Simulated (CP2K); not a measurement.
**DFTB2 run of C2H6S2 (dimethyl disulfide)**

What is the vertical ionisation energy of C2H6S2 (dimethyl disulfide) at DFTB2? 

The calculation is run with CP2K 2026.2.

3 further runs of the same task are left out: 2 that didn't finish, 1 set aside as unsound or not needed.

### 1 Starting point

C2H6S2 has 10 atoms, charge 0, and is taken as a singlet. As SMILES, `CSSC`. Geometry: relaxed at PBE0-D4/def2-TZVP. This is one conformer, not always the lowest.

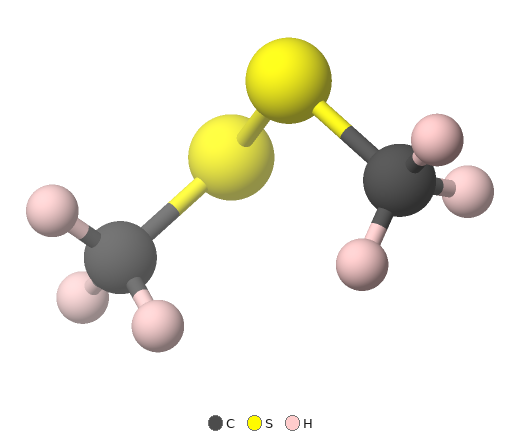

The structure, seen from a chosen angle (carbon dark grey, sulfur yellow, hydrogen pink).

### 2 A single-point energy at DFTB2

Contents of qs.inp:

```
&GLOBAL
  PROJECT qs
  RUN_TYPE ENERGY
  PRINT_LEVEL MEDIUM
&END GLOBAL

&FORCE_EVAL
  METHOD QS
  &DFT
    CHARGE 0
    MULTIPLICITY 1
    &QS
      METHOD DFTB
      EPS_DEFAULT 1.0E-10
      &DFTB
        SELF_CONSISTENT T
        &PARAMETER
          PARAM_FILE_PATH DFTB/scc
          PARAM_FILE_NAME scc_parameter
          UFF_FORCE_FIELD uff_table
        &END PARAMETER
      &END DFTB
    &END QS
    &POISSON
      PERIODIC NONE
      POISSON_SOLVER ANALYTIC
    &END POISSON
    &SCF
      SCF_GUESS ATOMIC
      EPS_SCF 1.0E-07
      MAX_SCF 40
      &OT ON
        MINIMIZER CG
        PRECONDITIONER FULL_SINGLE_INVERSE
      &END OT
      &OUTER_SCF
        EPS_SCF 1.0E-07
        MAX_SCF 10
      &END OUTER_SCF
    &END SCF
    &PRINT
      &MOMENTS
        PERIODIC F
        REFERENCE COM
        MAX_MOMENT 1
      &END MOMENTS
      &MO_CUBES
        NLUMO 1
        NHOMO -1
        WRITE_CUBE F
      &END MO_CUBES
      &HIRSHFELD OFF
      &END HIRSHFELD
    &END PRINT
  &END DFT
  &SUBSYS
    &CELL
      ABC [angstrom] 11.2 12.8 10.2
      PERIODIC NONE
    &END CELL
    &COORD
      SCALED T
      C    0.39762946   0.62201953   0.45848039
      S    0.55760268   0.61068359   0.47449020
      S    0.57790625   0.49533984   0.60888235
      C    0.57320982   0.37776953   0.51133333
      H    0.35887054   0.55119141   0.41718627
      H    0.35702232   0.63957422   0.55298039
      H    0.38179018   0.68691797   0.39111765
      H    0.58933482   0.31308203   0.57893137
      H    0.48601339   0.36733984   0.46573529
      H    0.64297768   0.37899609   0.43695098
    &END COORD
  &END SUBSYS
&END FORCE_EVAL
```

Run with:

```sh
$ OMP_NUM_THREADS=1 cp2k.psmp -i qs.inp -o qs.out
```

The program printed, cut to the lines that bear on the results:

```text
CP2K| version string:                                       CP2K version 2026.2
[...]
 GLOBAL| Method name                                                        CP2K
[...]
 GLOBAL| Run type                                                         ENERGY
[...]
                             - Atoms:                                         10
[...]
                             - Spherical basis functions:                     32
[...]
 Number of electrons:                                                         26
[...]
     1 OT CG       0.80E-01    0.0     0.20240554        -8.4777082322 -8.48E+00
[...]
    28 OT CG       0.89E-01    0.0     0.00000007       -10.5637930445 -2.81E-13
  *** SCF run converged in    28 steps ***
[...]
 TB_DIPOLE| Moment [Debye]         -0.97443131      -0.71851013      -0.61193800
 TB_DIPOLE| Derivative [a.u.]       0.00000000       0.00000000       0.00000000
 *** WARNING in qs_scf_post_tb.F:608 :: Printing of MO cube files not ***
 *** implemented for TB methods.                                      ***
 ENERGY| Total FORCE_EVAL ( QS ) energy [hartree]            -10.563793044539036
[...]
```

Wall time 1.1 s (1 thread of Intel Xeon Platinum 8375C at 2.90GHz (Ice Lake), shared host); peak memory 0.19 GiB.

### 3 The doublet cation at the same level

Contents of job.inp:

```
&GLOBAL
    PROJECT job
    RUN_TYPE ENERGY
    PRINT_LEVEL MEDIUM
&END

&FORCE_EVAL
    METHOD Quickstep
    &DFT
        CHARGE 1
        MULTIPLICITY 2
        UKS T
        &QS
            METHOD DFTB
            EPS_DEFAULT 1.0E-10
            &DFTB
                SELF_CONSISTENT T
                &PARAMETER
                    PARAM_FILE_PATH DFTB/scc
                    PARAM_FILE_NAME scc_parameter
                    UFF_FORCE_FIELD uff_table
                &END
            &END
        &END
        &POISSON
            PERIODIC NONE
            POISSON_SOLVER ANALYTIC
        &END
        &SCF
            SCF_GUESS ATOMIC
            EPS_SCF 1.0E-07
            MAX_SCF 40
            &OT
                MINIMIZER CG
                PRECONDITIONER FULL_SINGLE_INVERSE
            &END
            &OUTER_SCF
                EPS_SCF 1.0E-07
                MAX_SCF 10
            &END
        &END
        &PRINT
            &MOMENTS
                PERIODIC F
                REFERENCE COM
                MAX_MOMENT 1
            &END
            &MO_CUBES
                NLUMO 1
                NHOMO -1
                WRITE_CUBE F
            &END
            &HIRSHFELD OFF
            &END
        &END
    &END
    &SUBSYS
        &CELL
            ABC 11.2 12.8 10.2
            PERIODIC NONE
        &END
        &COORD
            SCALED T
            C    0.39762946   0.62201953   0.45848039
            S    0.55760268   0.61068359   0.47449020
            S    0.57790625   0.49533984   0.60888235
            C    0.57320982   0.37776953   0.51133333
            H    0.35887054   0.55119141   0.41718627
            H    0.35702232   0.63957422   0.55298039
            H    0.38179018   0.68691797   0.39111765
            H    0.58933482   0.31308203   0.57893137
            H    0.48601339   0.36733984   0.46573529
            H    0.64297768   0.37899609   0.43695098
        &END
    &END
&END
```

Run with:

```sh
$ OMP_NUM_THREADS=1 cp2k.psmp -i job.inp -o job.out
```

The program printed, cut to the lines that bear on the results:

```text
CP2K| version string:                                       CP2K version 2026.2
[...]
 GLOBAL| Method name                                                        CP2K
[...]
 GLOBAL| Run type                                                         ENERGY
[...]
                             - Atoms:                                         10
[...]
                             - Spherical basis functions:                     32
[...]
 Number of electrons:                                                         13
[...]
     1 OT CG       0.80E-01    0.0     0.09495666        -8.3321402343 -8.33E+00
[...]
     8 OT CG       0.26E+00    0.0     0.00000010       -10.2204434381 -2.45E-12
  *** SCF run converged in     8 steps ***
[...]
 TB_DIPOLE| Moment [Debye]         -1.59172857      -1.17402983      -0.99968475
 TB_DIPOLE| Derivative [a.u.]       0.00000000       0.00000000       0.00000000
 *** WARNING in qs_scf_post_tb.F:608 :: Printing of MO cube files not ***
 *** implemented for TB methods.                                      ***
 ENERGY| Total FORCE_EVAL ( QS ) energy [hartree]            -10.220443438117812
[...]
```

It took 1.9 s on 1 thread of Intel Xeon Platinum 8375C at 2.90GHz (Ice Lake), shared host; peak memory 0.19 GiB.

### 4 Results

Level: DFTB2.

| quantity | value |
| --- | --- |
| singlet C2H6S2: total energy | -10.56379 Eh |
| singlet C2H6S2: dipole moment (from atomic charges alone) | 1.36 D |
| doublet cation: total energy | -10.22044 Eh |
| vertical ionisation energy (to the doublet cation) | 9.343 eV |

Removing an electron at fixed nuclei costs 9.34 eV (901 kJ/mol). The dipole (singlet C2H6S2) comes from point charges on the atoms alone, without atomic dipoles, so it is partial.
